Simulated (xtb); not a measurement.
# CH4OSe (SMILES C[SeH]=O): GFN2-xTB

Aim: the vertical electron affinity of CH4OSe at GFN2-xTB, from 2 runs. 

Program for the calculation: xtb 6.7.1.

6 further runs of the same task are left out: 1 that didn't finish, 5 set aside as unsound or not needed.

## (1) The system as given

The species is CH4OSe (7 atoms), meant as a singlet with charge 0. SMILES: `C[SeH]=O`. The shape comes from GFN2-xTB, which is rough for such elements, and wasn't checked as a minimum.

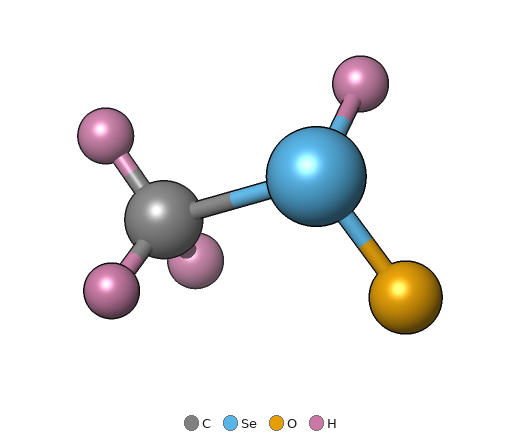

Viewed from a chosen angle; carbon grey, selenium blue, oxygen amber, hydrogen pink.

## (2) Energy and gradient at GFN2-xTB

detailed.inp

```
$chrg 0
$spin 0
$end
```

coord

```
$coord
     -1.054183718622      0.849923221812     -0.682701357044  c
      1.520624817964     -0.253431170574      1.766251419643  se
      0.662443492988     -3.045558211492      2.495477833875  o
     -0.431518960558      2.537826596327     -1.665018791147  h
     -1.381144132705     -0.709365392662     -1.983248670533  h
     -2.774155745473      1.229493611204      0.383689992344  h
      3.457915349146     -0.608888654616     -0.314431529876  h
$end
```

Run with:

```bash
$ xtb coord --grad --json -I detailed.inp --parallel 1 > xtb.out 2> xtb.err
```

Standard output:

```text
* xtb version 6.7.1
[...]
          :  # basis functions                  22          :
[...]
          :  # electrons                        20          :
[...]
          :  Hamiltonian                  GFN2-xTB          :
[...]
          :  net charge                          0          :
          :  unpaired electrons                  0          :
[...]
   *** convergence criteria satisfied after 12 iterations ***
[...]
         ::                     SUMMARY                     ::
         :::::::::::::::::::::::::::::::::::::::::::::::::::::
         :: total energy             -11.372670569397 Eh    ::
         :: gradient norm              0.000257030038 Eh/a0 ::
         :: HOMO-LUMO gap              4.621516074720 eV    ::
         ::.................................................::
         :: SCC energy               -11.442581420887 Eh    ::
         :: -> isotropic ES            0.034320188351 Eh    ::
         :: -> anisotropic ES          0.004395697720 Eh    ::
         :: -> anisotropic XC          0.002655537703 Eh    ::
         :: -> dispersion             -0.002943977649 Eh    ::
         :: repulsion energy           0.069910851491 Eh    ::
         :: add. restraining           0.000000000000 Eh    ::
         :: total charge              -0.000000000000 e     ::
         :::::::::::::::::::::::::::::::::::::::::::::::::::::
[...]
        10        2.0000           -0.4118463             -11.2069 (HOMO)
        11                         -0.2420088              -6.5854 (LUMO)
[...]
     #   Z          covCN         q      C6AA      α(0)
     1   6 c        3.739    -0.103    22.545     6.775
     2  34 se       2.735     0.149   230.814    26.473
     3   8 o        0.855    -0.375    21.188     6.171
     4   1 h        0.925     0.075     2.029     2.227
     5   1 h        0.925     0.094     1.842     2.123
     6   1 h        0.925     0.082     1.957     2.188
     7   1 h        0.914     0.077     2.007     2.216
[...]
     #   Z sym  total        # sym  WBO       # sym  WBO       # sym  WBO
 ---------------------------------------------------------------------------
     1   6 c    3.987 --     2 se   1.019     4 h    0.968     6 h    0.954
                             5 h    0.951
     2  34 se   3.983 --     3 o    1.969     1 c    1.019     7 h    0.908
     3   8 o    2.137 --     2 se   1.969
     4   1 h    0.994 --     1 c    0.968
     5   1 h    0.991 --     1 c    0.951
     6   1 h    0.993 --     1 c    0.954
     7   1 h    0.994 --     2 se   0.908
 ---------------------------------------------------------------------------
[...]
molecular dipole:
                 x           y           z       tot (Debye)
 q only:       -0.036       1.195      -0.907
   full:       -0.063       1.403      -1.073       4.492
molecular quadrupole (traceless):
[...]
          | TOTAL ENERGY              -11.372670569397 Eh   |
          | GRADIENT NORM               0.000257030038 Eh/α |
          | HOMO-LUMO GAP               4.621516074720 eV   |
           -------------------------------------------------
[...]
```

Standard error:

```text
normal termination of xtb
```

Wall time 0.06 s (1 thread of Intel Xeon Platinum 8259CL at 2.50GHz (Skylake/Cascade Lake), shared host).

## (3) The doublet anion at the same level

xtb.inp

```
$chrg -1
$spin 1
$end
```

struc.tmol

```
$coord
     -1.054183718622      0.849923221812     -0.682701357044  c
      1.520624817964     -0.253431170574      1.766251419643  se
      0.662443492988     -3.045558211492      2.495477833875  o
     -0.431518960558      2.537826596327     -1.665018791147  h
     -1.381144132705     -0.709365392662     -1.983248670533  h
     -2.774155745473      1.229493611204      0.383689992344  h
      3.457915349146     -0.608888654616     -0.314431529876  h
$end
```

Run with:

```bash
$ xtb --gfn 2 --molden --norestart --grad -I xtb.inp -- struc.tmol > out.txt
```

Standard output:

```text
* xtb version 6.7.1
[...]
          :  # basis functions                  22          :
[...]
          :  # electrons                        21          :
[...]
          :  Hamiltonian                  GFN2-xTB          :
[...]
          :  net charge                         -1          :
          :  unpaired electrons                  1          :
[...]
   *** convergence criteria satisfied after 12 iterations ***
[...]
         ::                     SUMMARY                     ::
         :::::::::::::::::::::::::::::::::::::::::::::::::::::
         :: total energy             -11.511817848631 Eh    ::
         :: gradient norm              0.123876090275 Eh/a0 ::
         :: HOMO-LUMO gap              1.925055405506 eV    ::
         ::.................................................::
         :: SCC energy               -11.581728700122 Eh    ::
         :: -> isotropic ES            0.102599217510 Eh    ::
         :: -> anisotropic ES         -0.003285412072 Eh    ::
         :: -> anisotropic XC         -0.000737629979 Eh    ::
         :: -> dispersion             -0.003500919937 Eh    ::
         :: repulsion energy           0.069910851491 Eh    ::
         :: add. restraining           0.000000000000 Eh    ::
         :: total charge              -1.000000000000 e     ::
         :::::::::::::::::::::::::::::::::::::::::::::::::::::
[...]
        11        1.0000           -0.0393550              -1.0709 (HOMO)
        12                          0.0313895               0.8542 (LUMO)
[...]
     #   Z          covCN         q      C6AA      α(0)
     1   6 c        3.739    -0.012    20.863     6.517
     2  34 se       2.735    -0.635   258.239    28.001
     3   8 o        0.855    -0.332    20.376     6.052
     4   1 h        0.925    -0.019     3.407     2.886
     5   1 h        0.925    -0.001     3.081     2.745
     6   1 h        0.925    -0.000     3.065     2.738
     7   1 h        0.914     0.000     3.059     2.735
[...]
     #   Z sym  total        # sym  WBO       # sym  WBO       # sym  WBO
 ---------------------------------------------------------------------------
     1   6 c    3.959 --     4 h    0.969     2 se   0.965     6 h    0.959
                             5 h    0.958
     2  34 se   4.056 --     3 o    2.111     1 c    0.965     7 h    0.886
     3   8 o    2.218 --     2 se   2.111
     4   1 h    1.000 --     1 c    0.969
     5   1 h    1.000 --     1 c    0.958
     6   1 h    1.000 --     1 c    0.959
     7   1 h    0.993 --     2 se   0.886
 ---------------------------------------------------------------------------
[...]
molecular dipole:
                 x           y           z       tot (Debye)
 q only:       -1.163       1.116      -1.910
   full:       -1.563       1.372      -2.650       8.563
molecular quadrupole (traceless):
[...]
          | TOTAL ENERGY              -11.511817848631 Eh   |
          | GRADIENT NORM               0.123876090275 Eh/α |
          | HOMO-LUMO GAP               1.925055405506 eV   |
           -------------------------------------------------
[...]
```

Standard error:

```text
normal termination of xtb
```

Wall time 0.043 s (1 thread of Intel Xeon Platinum 8259CL at 2.50GHz (Skylake/Cascade Lake), shared host).

## (4) Results

Level: GFN2-xTB.

```
                                         quantity         value
                     singlet CH4OSe: total energy  -11.37267 Eh
                    singlet CH4OSe: dipole moment        4.49 D
                      singlet CH4OSe: HOMO energy     -11.21 eV
                      singlet CH4OSe: LUMO energy      -6.59 eV
                    singlet CH4OSe: HOMO–LUMO gap       4.62 eV
                singlet CH4OSe: dispersion energy  -7.73 kJ/mol
         singlet CH4OSe: largest force on an atom    0.009 eV/Å
   singlet CH4OSe: mean polarisability (D4 model)    48.2 bohr³
                      doublet anion: total energy  -11.51182 Eh
       doublet anion: HOMO energy (partly filled)      -1.07 eV
                       doublet anion: LUMO energy       0.85 eV
                 doublet anion: dispersion energy  -9.19 kJ/mol
          doublet anion: largest force on an atom    5.288 eV/Å
    doublet anion: mean polarisability (D4 model)    51.7 bohr³
vertical electron affinity (to the doublet anion)      3.786 eV
```

**Reading.** At fixed nuclei the extra electron is bound by 3.79 eV (87 kcal/mol). A minimal valence basis can't be trusted even for the sign of an electron affinity. xTB total energies overstate such differences by several eV unless an empirical shift is taken off; none is applied here. Mulliken charges (doublet anion) run from -0.64 on Se2 to +0.00 on H7.
